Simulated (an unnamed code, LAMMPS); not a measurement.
# Relaxing amorphous SiO2 (84 atoms), part 3 of 4

Aim: bring amorphous SiO2 (84 atoms) to a nearby minimum of the energy and see what moves.

unnamed code; Kohn-Sham DFT, PBE, PAW (set soft_2), plane waves.

The cell: 28 Si and 56 O. The quench rate of 50 K/ps is many orders above laboratory rates. The network of bonds at the start is that of the classical potential that made the cell. Only the Γ point is sampled in the main run, in a cell whose shortest periodic width is 11 Å.

So far. Step 4 (Cell and atoms relaxed): The relaxation changed the energy by -43.6 meV/atom, and atoms moved by 0.17 Å r.m.s., 0.45 Å at most.

## 6. Single point at the relaxed geometry

The electronic structure is read at the final geometry, in a run of its own.

input.yaml

```yaml
crystal:
  lattice:
    - [10.66997, 0.02259, 0.0101]
    - [0.02259, 10.80215, 0.10207]
    - [0.0101, 0.10207, 10.54691]
  atoms:
    - { symbol: Si, position: [0.18818, 0.62897, 0.07541] }
    - { symbol: Si, position: [0.98157, 0.40992, 0.13626] }
    - { symbol: Si, position: [0.06069, 0.52115, 0.7047] }
    - { symbol: Si, position: [0.55506, 0.3301, 0.48838] }
    - { symbol: Si, position: [0.87199, 0.82637, 0.29905] }
    - { symbol: Si, position: [0.28085, 0.65511, 0.81927] }
    - { symbol: Si, position: [0.4392, 0.58614, 0.57694] }
    - { symbol: Si, position: [0.26182, 0.56055, 0.33268] }
    - { symbol: Si, position: [0.77072, 0.00547, 0.63612] }
    - { symbol: Si, position: [0.18875, 0.27959, 0.5996] }
    - { symbol: Si, position: [0.6717, 0.18673, 0.85605] }
    - { symbol: Si, position: [0.62901, 0.76377, 0.69054] }
    - { symbol: Si, position: [0.82201, 0.10038, 0.36613] }
    - { symbol: Si, position: [0.02578, 0.07433, 0.7331] }
    - { symbol: Si, position: [0.40968, 0.30952, 0.24827] }
    - { symbol: Si, position: [0.45241, 0.17473, 0.70216] }
    - { symbol: Si, position: [0.62396, 0.1625, 0.14771] }
    - { symbol: Si, position: [0.63672, 0.71627, 0.19252] }
    - { symbol: Si, position: [0.06084, 0.04442, 0.94922] }
    - { symbol: Si, position: [0.75338, 0.48202, 0.32081] }
    - { symbol: Si, position: [0.41568, 0.90666, 0.82526] }
    - { symbol: Si, position: [0.07487, 0.22165, 0.3447] }
    - { symbol: Si, position: [0.44985, 0.92614, 0.12849] }
    - { symbol: Si, position: [0.23307, 0.0855, 0.18112] }
    - { symbol: Si, position: [0.85889, 0.39759, 0.89001] }
    - { symbol: Si, position: [0.76142, 0.65693, 0.92542] }
    - { symbol: Si, position: [0.97675, 0.79877, 0.03162] }
    - { symbol: Si, position: [0.98535, 0.61568, 0.4435] }
    - { symbol: O, position: [0.70516, 0.66629, 0.78183] }
    - { symbol: O, position: [0.76064, 0.30477, 0.8235] }
    - { symbol: O, position: [0.88561, 0.97436, 0.3123] }
    - { symbol: O, position: [0.92599, 0.76267, 0.17146] }
    - { symbol: O, position: [0.74618, 0.07392, 0.49844] }
    - { symbol: O, position: [0.45393, 0.27279, 0.39095] }
    - { symbol: O, position: [0.93483, 0.19667, 0.4004] }
    - { symbol: O, position: [0.54756, 0.69376, 0.58154] }
    - { symbol: O, position: [0.37008, 0.58577, 0.71568] }
    - { symbol: O, position: [0.16406, 0.09807, 0.04333] }
    - { symbol: O, position: [0.0907, 0.17251, 0.63985] }
    - { symbol: O, position: [0.54507, 0.03521, 0.17092] }
    - { symbol: O, position: [0.50178, 0.79125, 0.1818] }
    - { symbol: O, position: [0.73288, 0.16142, 0.25632] }
    - { symbol: O, position: [0.06494, 0.31722, 0.22452] }
    - { symbol: O, position: [0.13196, 0.08949, 0.29661] }
    - { symbol: O, position: [0.29735, 0.60221, 0.96729] }
    - { symbol: O, position: [0.84698, 0.43704, 0.207] }
    - { symbol: O, position: [0.68102, 0.37464, 0.40782] }
    - { symbol: O, position: [0.12276, 0.75754, 0.02388] }
    - { symbol: O, position: [0.95813, 0.76162, 0.40961] }
    - { symbol: O, position: [0.94979, 0.45097, 0.7797] }
    - { symbol: O, position: [0.97332, 0.14244, 0.86383] }
    - { symbol: O, position: [0.55896, 0.21573, 0.59413] }
    - { symbol: O, position: [0.17368, 0.28171, 0.44521] }
    - { symbol: O, position: [0.67888, 0.71071, 0.04303] }
    - { symbol: O, position: [0.00123, 0.60762, 0.59455] }
    - { symbol: O, position: [0.34386, 0.60771, 0.45487] }
    - { symbol: O, position: [0.4085, 0.02984, 0.72989] }
    - { symbol: O, position: [0.25532, 0.65688, 0.21113] }
    - { symbol: O, position: [0.32561, 0.24799, 0.65847] }
    - { symbol: O, position: [0.12302, 0.9853, 0.81753] }
    - { symbol: O, position: [0.15429, 0.41585, 0.64954] }
    - { symbol: O, position: [0.31587, 0.21004, 0.18845] }
    - { symbol: O, position: [0.30535, 0.80415, 0.80462] }
    - { symbol: O, position: [0.3333, 0.44113, 0.26531] }
    - { symbol: O, position: [0.70927, 0.07285, 0.76028] }
    - { symbol: O, position: [0.7799, 0.51042, 0.95297] }
    - { symbol: O, position: [0.94285, 0.34028, 0.00649] }
    - { symbol: O, position: [0.72044, 0.8644, 0.62135] }
    - { symbol: O, position: [0.64407, 0.5754, 0.25849] }
    - { symbol: O, position: [0.11211, 0.55309, 0.37883] }
    - { symbol: O, position: [0.89389, 0.73284, 0.92332] }
    - { symbol: O, position: [0.0752, 0.52582, 0.09523] }
    - { symbol: O, position: [0.52175, 0.21789, 0.83299] }
    - { symbol: O, position: [0.72199, 0.79786, 0.28953] }
    - { symbol: O, position: [0.96765, 0.94852, 0.02108] }
    - { symbol: O, position: [0.68746, 0.15466, 0.00703] }
    - { symbol: O, position: [0.50522, 0.45215, 0.56119] }
    - { symbol: O, position: [0.5381, 0.29083, 0.16027] }
    - { symbol: O, position: [0.54493, 0.83756, 0.79097] }
    - { symbol: O, position: [0.85281, 0.5468, 0.41519] }
    - { symbol: O, position: [0.13659, 0.6184, 0.7898] }
    - { symbol: O, position: [0.31423, 0.95792, 0.19424] }
    - { symbol: O, position: [0.92219, 0.99764, 0.65677] }
    - { symbol: O, position: [0.42662, 0.93874, 0.97532] }
kpoints:
  mp_grid: { grid: [1, 1, 1] }
hamiltonian:
  xc: pbe
scf:
  occupations: { method: fermi_dirac, width: 0.025 }
output:
  forces: true
  stress: true
  populations: true
  dos:
    method: { smearing: { sigma: 0.08 } }
    de: 0.05
    projected: { site_lists: { O: [O], Si: [Si] } }
  eigenvalues: true
  write_density: true
  write_potential: true
  volumetric_format: npy
```

Run with:

```console
$ dft run input.yaml --threads 4 --pin off --max-ram 8192MiB --backend cpu --events-out ev --progress --plain --runs-dir out
```

Numbers of over 12 decimals in the logs are rounded to 6 here.

The log of the run:

```text
[...]
Crystal: 84 atoms, lattice volume = 1215.505 Å³
Basis set: ecut = 420 eV, 23721 PW (Γ), exchange–correlation on 144×150×144 points (8 copies of the dense FFT grid, shifted against one another)
Bands: 308, of which v1, the nominal top of the filled ones, is band 224 counted from 1 (223 counted from 0)
Symmetry: 1 space group operations
[...]
k-points: 1
[...]
SCF iter   1: F=—  HF=-49666.817834 eV  |F-HF|=—  |Δ(HF+E_count)|=         —  Δρ=1.96e-3  dr2=4.98e-2  ethr=1.77e-3  ⟨swp⟩=7.0  Hψ=1545  notcnv=0  defer=44
[...]
SCF iter   8: F=-49666.820322 eV  HF=-49666.820322 eV  |F-HF|=6.16e-9  |Δ(HF+E_count)|=   8.69e-9  Δρ=1.32e-6  dr2=1.59e-8  ethr=2.23e-11  ⟨swp⟩=18.0  Hψ=2732  notcnv=0
SCF 1 converged in 8 iterations: F = -49666.820322 eV  dr2 = 1.59e-8
[...]
WARN: The input density's exchange-correlation potential varies sharply where the density is thin. Do not read a vacuum level from v_tot or v_xc, or from such a field of the output density. On a cell that repeats whose density bears no net charge and no dipole along the vacuum's axis use v_es (v_loc + v_h of the components); [...]
SCF converged after 8 iterations
Free energy (F): -49666.820322 eV
[...]
Internal energy: -49666.820322 eV  (E = F + TS)
E sigma→0 (E₀):  -49666.820322 eV
Fermi energy:    3.965944 eV
[...]
--- Forces (eV/Å), atoms counted from 1 ---
  atom   1  Si     0.00440081    -0.00401170    -0.00274574
  atom   2  Si     0.00176362    -0.00484076     0.00635414
  atom   3  Si    -0.00244292     0.00325833    -0.00110914
  atom   4  Si    -0.00128788     0.00105698     0.00242131
  atom   5  Si     0.00373858     0.00060956     0.00025891
  atom   6  Si     0.00167649    -0.00347669     0.00488875
  atom   7  Si     0.00132184    -0.00127707     0.00102370
  atom   8  Si    -0.00379697    -0.00481008     0.00274744
  atom   9  Si    -0.00016809    -0.00280478    -0.00434181
  atom  10  Si    -0.00295913    -0.00219992    -0.00086341
  atom  11  Si    -0.00180455     0.00037395    -0.00311369
  atom  12  Si     0.00490448     0.00280310    -0.00174224
  atom  13  Si     0.00505637    -0.00242345     0.00263256
  atom  14  Si     0.00465318     0.00024157    -0.00165714
[...]
atom  83  O      0.00026180    -0.00073283    -0.00029884
  atom  84  O      0.00013482    -0.00044936    -0.00046047
  max |Σ_I F_I| component: 8.07e-5 eV/Å
--- Stress (GPa, compression-positive) ---
       -0.018680       0.001825       0.005974
        0.001825      -0.005166       0.007065
        0.005975       0.007063      -0.021217
  P = ⅓ Tr σ = -0.0150 GPa (-0.150 kbar)
--- Band table (eV) ---
[...]
--- Löwdin populations: 84 sites ---
  site symbol       q [e]
     0     Si      2.2278
     1     Si      2.2274
     2     Si      2.1971
[...]
83      O      6.7946
  spilling = 0.013782 (of n_electrons = 448.000000)
```

The job ended after 12 s (4 threads of Arm Neoverse V2, shared host; peak memory 1.3 GiB; 45 s of CPU time).

The program notes that the exchange-correlation potential is rough where the density is thin.

Numbers from this run:

```yaml
free_energy: -49666.8203 eV
free_energy_per_atom: -591.2717 eV/atom
scf_cycles: 8
pressure: -0.01502 GPa
r_m_s_force_component: 0.00205 eV/Å
longest_force: 0.00819 eV/Å
fermi_energy: 3.966 eV
spacing_of_highest_filled_and_lowest_empty_level: 5.296 eV
spilling_of_the_projection: 0.01378
```

Löwdin charges by element (they lack the spilled electrons, 0.074 e an atom on average):

```
element  coordination  atoms  mean charge (e)  spread   least    most
      O           all     56           -0.783  0.0087  -0.809  -0.764
     Si           all     28             1.79  0.0078    1.77    1.80
```

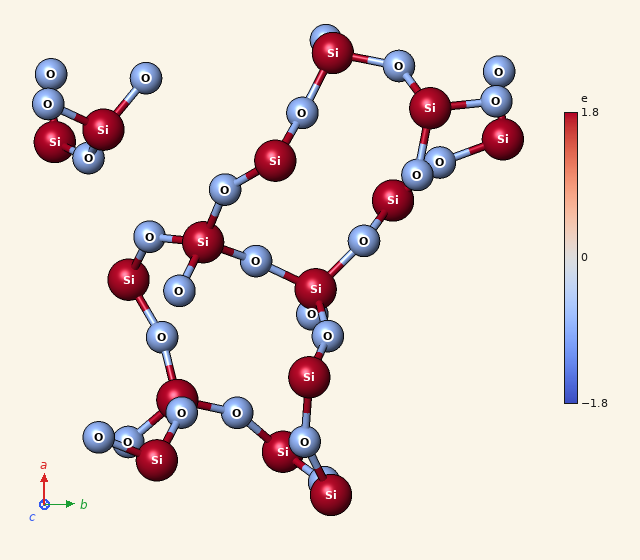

Atoms coloured by Löwdin charge. Drawn is a slice 5 Å thick, seen along the normal of the ab plane.

Density of states as counts of states in windows of 1 eV (from the Fermi level), total and the larger projections:

```csv
from (eV),to (eV),total,O p,Si p,Si s
-14,-12,0.0,0.0,0.0,0.0
-12,-11,10.3,6.8,0.3,2.9
-11,-10,17.5,11.8,1.1,3.7
-10,-9,15.3,10.8,1.7,2.0
-9,-8,24.6,18.4,4.5,0.9
-8,-7,40.2,31.4,7.9,0.2
-7,-6,13.4,10.4,1.8,0.1
-6,-5,51.9,44.4,4.1,0.2
-5,-4,71.4,66.1,2.5,0.1
-4,-3,66.8,63.9,1.3,0.1
-3,-2,24.6,24.1,0.2,0.0
-2,2,0.0,0.0,0.0,0.0
2,3,2.0,0.1,0.1,1.1
3,4,0.5,0.0,0.1,0.2
4,5,13.8,1.3,4.2,4.3
```

Between -22 and -14 eV lie 112 more states.

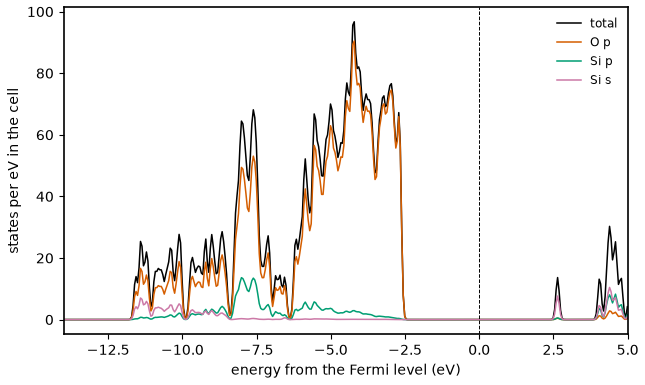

Total and projected density of states, with the broadening of the input.

The levels nearest the highest filled one (over half full), pooled over k-points and spins:

```
level less the highest filled one (eV)  occupation
                                -0.133           2
                               -0.0683           2
                                -0.048           2
                               -0.0385           2
                               -0.0058           2
                                     0           2
                                  5.30           0
                                  6.71           0
                                  6.97           0
                                  7.06           0
                                  7.08           0
                                  7.22           0
```

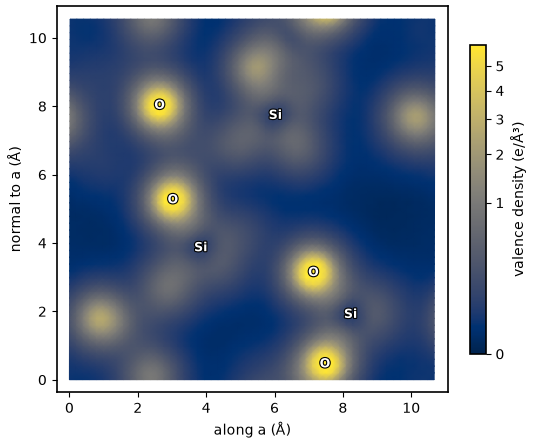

Valence density in the ac plane at fractional y = 0.086, with atoms of Si and O within 0.2 Å of it. It is the smooth field of the valence electrons, not physical close to the nuclei. The map starts off the cell's origin, so that atoms lie inside it. The colour scale is stretched toward low values.

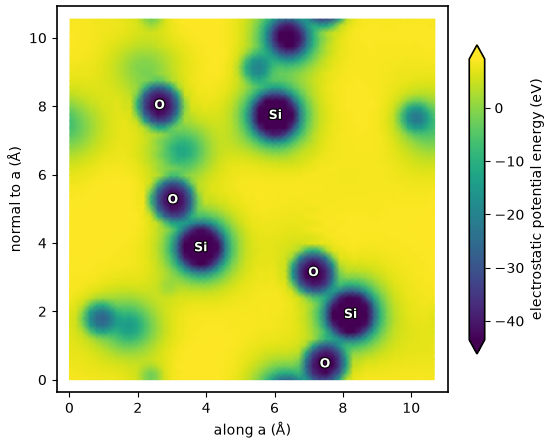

Electrostatic potential energy in the ac plane at fractional y = 0.086, with atoms of Si and O within 0.2 Å of it. With pseudopotentials it is smooth inside the atoms' cores, unlike the true potential. The map starts off the cell's origin, so that atoms lie inside it.

Mean Löwdin charges: O -0.78, Si +1.79 e (they miss 1.4 % of the electrons, so they add up to more than the cell's charge). The largest share in the top eV of filled states is O p (98 % of the projected weight), and in the lowest eV of empty states Si s (65 % of the projected weight).

The surroundings of O45, picked at random, nearest first, numbered as they follow in the input and with coordinates relative to it.

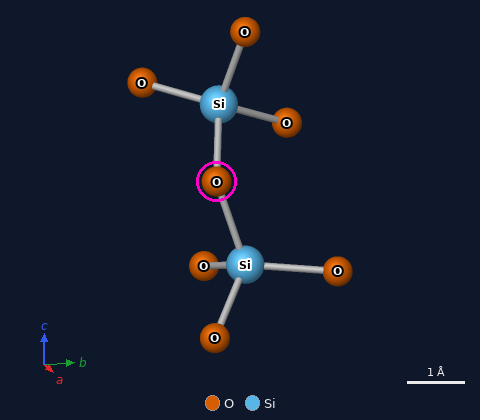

The atoms of the table, within 2.8 Å (arrows a, b, c point along x, y, z); some may hide others; the central atom is ringed.

```
atom      x      y      z  distance (Å)  bonds  Löwdin charge (e)
 O45   0.00   0.00   0.00          0.00      2              -0.78
 Si1  -1.16   0.30   1.14          1.66      4               1.77
 Si6  -0.18   0.56  -1.56          1.66      4               1.78
 O81  -1.72   0.15  -1.87          2.54      2              -0.79
 O48  -1.86   1.68   0.61          2.58      2              -0.78
 O58  -0.44   0.61   2.58          2.69      2              -0.77
 O63   0.09   2.16  -1.69          2.75      2              -0.77
 O37   0.77  -0.20  -2.65          2.77      2              -0.78
 O72  -2.37  -0.82   1.34          2.84      2              -0.79
```

The column of bonds counts only the pairs O-Si within 2.08 Å; other neighbours, such as metal atoms beside each other in a compound, aren't counted, and periodic images can show an atom twice.

## 7. K-mesh 2×2×2

Large cells are often run on few k-points; this run checks whether the reference had enough.

Changes to input.yaml since step 6:

```diff
@@ -8,3 +8,3 @@
 kpoints:
-  mp_grid: { grid: [1, 1, 1] }
+  mp_grid: { grid: [2, 2, 2] }
 hamiltonian:
@@ -22,4 +22 @@
   eigenvalues: true
-  write_density: true
-  write_potential: true
-  volumetric_format: npy
```

The log of the run:

```text
[...]
Crystal: 84 atoms, lattice volume = 1215.505 Å³
Basis set: ecut = 420 eV, 23721 PW (Γ), exchange–correlation on 144×150×144 points (8 copies of the dense FFT grid, shifted against one another)
Bands: 308, of which v1, the nominal top of the filled ones, is band 224 counted from 1 (223 counted from 0)
Symmetry: 1 space group operations
[...]
k-points: 8
[...]
SCF iter   1: F=—  HF=-49666.868224 eV  |F-HF|=—  |Δ(HF+E_count)|=         —  Δρ=1.98e-3  dr2=5.11e-2  ethr=1.77e-3  ⟨swp⟩=6.9  Hψ=12284  notcnv=0  defer=353
[...]
SCF iter   7: F=—  HF=-49666.870664 eV  |F-HF|=—  |Δ(HF+E_count)|=   7.10e-7  Δρ=3.66e-6  dr2=1.28e-7  ethr=2.11e-10  ⟨swp⟩=2.0  Hψ=3392  notcnv=0  defer=625
SCF iter   8: F=-49666.870664 eV  HF=-49666.870664 eV  |F-HF|=6.64e-9  |Δ(HF+E_count)|=   8.75e-9  Δρ=1.36e-6  dr2=1.68e-8  ethr=2.23e-11  ⟨swp⟩=13.8  Hψ=14660  notcnv=0
SCF 1 converged in 8 iterations: F = -49666.870664 eV  dr2 = 1.68e-8
[...]
SCF converged after 8 iterations
Free energy (F): -49666.870664 eV
[...]
Internal energy: -49666.870664 eV  (E = F + TS)
E sigma→0 (E₀):  -49666.870664 eV
Fermi energy:    4.000799 eV
[...]
Σ components = -49666.870664   (vs F -49666.870664, Δ=0.00e0)
--- Forces (eV/Å), atoms counted from 1 ---
  atom   1  Si    -0.00684478    -0.00303209    -0.00842021
  atom   2  Si     0.00090871    -0.00538667     0.00518442
  atom   3  Si    -0.00417888     0.00458058    -0.00312054
  atom   4  Si    -0.00031297     0.00368407    -0.00045996
[...]
atom  84  O     -0.00033148     0.00088497    -0.00080465
  max |Σ_I F_I| component: 8.30e-5 eV/Å
--- Stress (GPa, compression-positive) ---
       -0.006566      -0.001600       0.007152
       -0.001600       0.005320       0.003323
        0.007153       0.003321      -0.013818
  P = ⅓ Tr σ = -0.0050 GPa (-0.050 kbar)
--- Band table (eV; the first three rows and the last of 8) ---
[...]
--- Löwdin populations: 84 sites ---
  site symbol       q [e]
     0     Si      2.2281
     1     Si      2.2274
     2     Si      2.1970
[...]
83      O      6.7947
  spilling = 0.013781 (of n_electrons = 448.000000)
```

Elapsed: 98 s, on 4 threads; peak memory 6.9 GiB; 6.5 min of CPU time.

Geometry and reference: those of the single point at the relaxed geometry.

Forces differ from those of the single point at the relaxed geometry by 3.5 meV/Å r.m.s.; the energy by -0.60 meV/atom and the gap by -0.044 eV. It took 98 s and 8 cycles; the reference's time can't be set against it, since the two runs asked for unlike analyses.

(Continued in part 4 of 4.)

[Logs are printed without paths, hosts, clocks, repeated set-up lines and the standing remarks that a program may print on its own settings, such as how far it seeks lower states.]

[Hosts, paths, dates, database ids (printed as entryN), source tags and the programs' standing remarks are cut or masked in the printed files.]
